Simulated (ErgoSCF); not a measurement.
# Two attempts at AlClO (SMILES [O]=[Al][Cl])

Aim: a single-point energy of AlClO at BPW91(Ergo)/6-31G* (spherical functions).

Program for the calculation: ErgoSCF 3.8.

12 further runs of the same task are left out: 3 that didn't finish, 9 set aside as unsound or not needed.

## 1. The molecule

AlClO has 3 atoms, charge 0, and is taken as a singlet. SMILES: `[O]=[Al][Cl]`. The shape comes from GFN2-xTB, which is rough for such elements, and wasn't checked as a minimum.

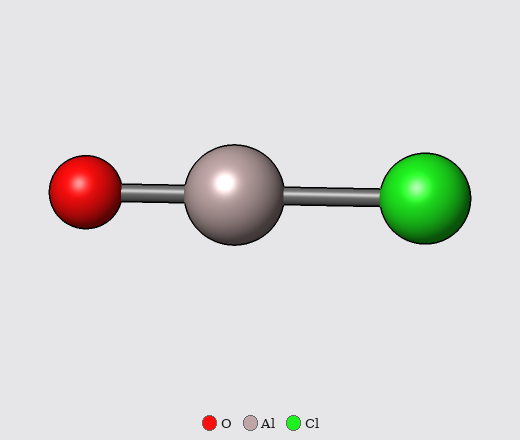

The structure, seen from a chosen angle (oxygen red, aluminium light grey, chlorine green).

## 2. First attempt

Input file input.ego:

```
# AlClO, B3LPY
set_nthreads("env")
scf.convergence_threshold = 1e-06
scf.max_number_of_iterations = 57
basis = "6-31G*"
tmpdir = "."
scf.output_mulliken_pop = 1
molecule_inline Angstrom
O      0.107470     1.694260     0.245960
Al     0.009340     0.147220     0.021380
Cl    -0.116820    -1.841490    -0.267330
EOF
run "B3LPY"
```

Run with:

```sh
ergo < input.ego
```

The program printed:

```text
INMA ERGO version 3.8
INMA  convergence_threshold := 1e-06
INMA  max_number_of_iterations := 57
INMA  basis := 6-31G*
INMA Basis really set to 6-31G*
INMA  output_mulliken_pop := 1
INMA O (charge=8.0) 0.203089 3.201687 0.464797
INMA Al (charge=13.0) 0.017650 0.278205 0.040402
INMA Cl (charge=17.0) -0.220758 -3.479912 -0.505180
INMA running B3LPY
ERMA error in dft_setfunc
```

Standard output:

```text
Inline main molecule with 3 atoms.
line 13: RUN failed
line 13: Aborted.
```

It took 0.84 s on 1 thread of Intel Xeon at 2.50GHz (Skylake/Cascade Lake), shared host.

## 3. Diagnosis

The program refused the input.

The telling line is `ERMA error in dft_setfunc`. What is wrong: the input names a functional that the program doesn't know. To mend it: functional BPW91(Ergo) in place of B3LPY.

## 4. Try two

Input file ergo.in:

```
# single point, AlClO
set_nthreads(1)
scf.output_mulliken_pop = 1
basis = "6-31G*"
scf.max_number_of_iterations = 80
tmpdir = "."
scf.convergence_threshold = 1e-06
molecule_inline Angstrom
O      0.107470     1.694260     0.245960
Al     0.009340     0.147220     0.021380
Cl    -0.116820    -1.841490    -0.267330
EOF
run "BPW91"
```

The basis set 6-31G* is read from a file made from the Basis Set Exchange's data (not shown).

Run with:

```sh
ergo < ergo.in
```

The program printed:

```text
[...]
INDF Weighted mixed functional:
[...]
INSC Energy   1 =       -439.67443180377
[...]
INDE PURIFICATION CONVERGED after 95 iterations
[...]
INDE PURIFICATION CONVERGED after 42 iterations
[...]
INDE PURIFICATION CONVERGED after 35 iterations
[...]
INDE PURIFICATION CONVERGED after 35 iterations
[...]
INDE E(LUMO) - E(HOMO) <=          0.15007572375 =          4.08376850465 eV
[...]
INSC Energy  16 =       -777.86293882068  ( diff      0.000000000000227 )
[...]
RESC CONVERGED after  16 iterations.
RESC FINAL ENERGY:       -777.86293882068
[...]
INSC SCF: dipole_moment_x [atomic units] =      -0.07529188
INSC SCF: dipole_moment_y [atomic units] =      -1.18708607
INSC SCF: dipole_moment_z [atomic units] =      -0.17232129
[...]
```

It took 15 s on 1 thread of Intel Xeon at 2.50GHz (Skylake/Cascade Lake), shared host.

## 5. Results

Level: BPW91(Ergo)/6-31G* (spherical functions).

| quantity | value |
| --- | --- |
| total energy | -777.86294 Eh |
| dipole moment | 3.05 D |
